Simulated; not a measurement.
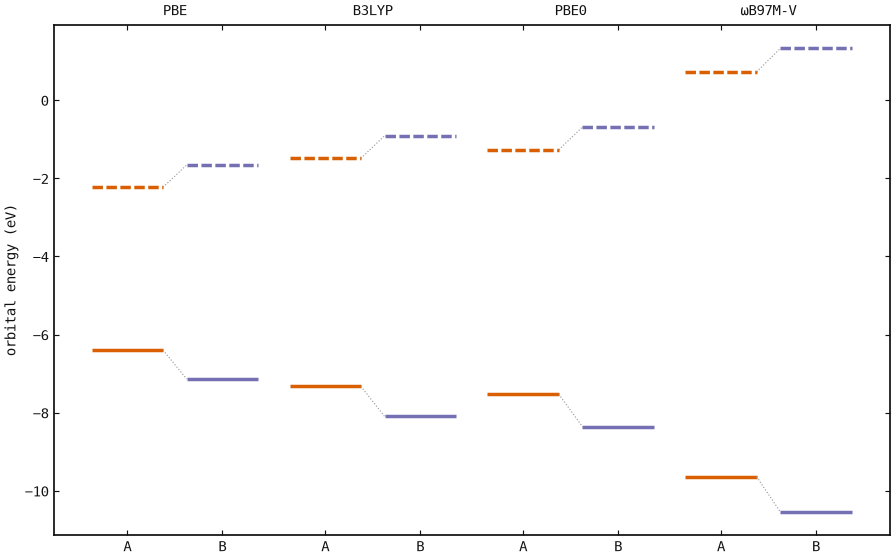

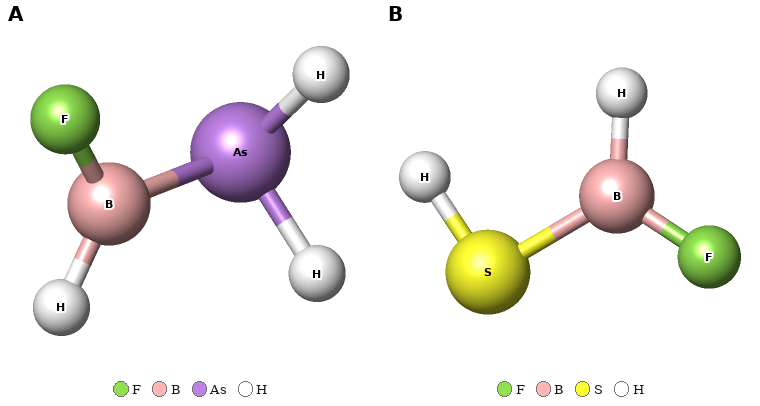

One change: A, BAsH₃F (SMILES FB[AsH2]), becomes B, BH₂SF (SMILES FBS). AsH₂ on B is replaced by SH. HOMO (solid) and LUMO (dashed) computed in def2-TZVPP at PBE0-D4/def2-TZVP geometries, both minima by their frequencies, gas phase. Empty levels above zero depend strongly on the basis.

> What does the change do to HOMO and LUMO?

PBE: the HOMO falls by 0.74 eV, the LUMO rises by 0.57 eV, and the separation goes from 4.17 to 5.48 eV. B3LYP: the HOMO falls by 0.77 eV, the LUMO rises by 0.58 eV, and the separation goes from 5.84 to 7.19 eV. PBE0: the HOMO falls by 0.83 eV, the LUMO rises by 0.58 eV, and the separation goes from 6.26 to 7.67 eV. ωB97M-V: the HOMO falls by 0.90 eV, the LUMO rises by 0.60 eV, and the separation goes from 10.36 to 11.86 eV.

> Do the functionals agree on the effect?

They agree on the direction for both levels; the HOMO shift lies between −0.90 and −0.74 eV and the LUMO shift between 0.57 and 0.60 eV, while the separations themselves differ by up to 6.4 eV between functionals.
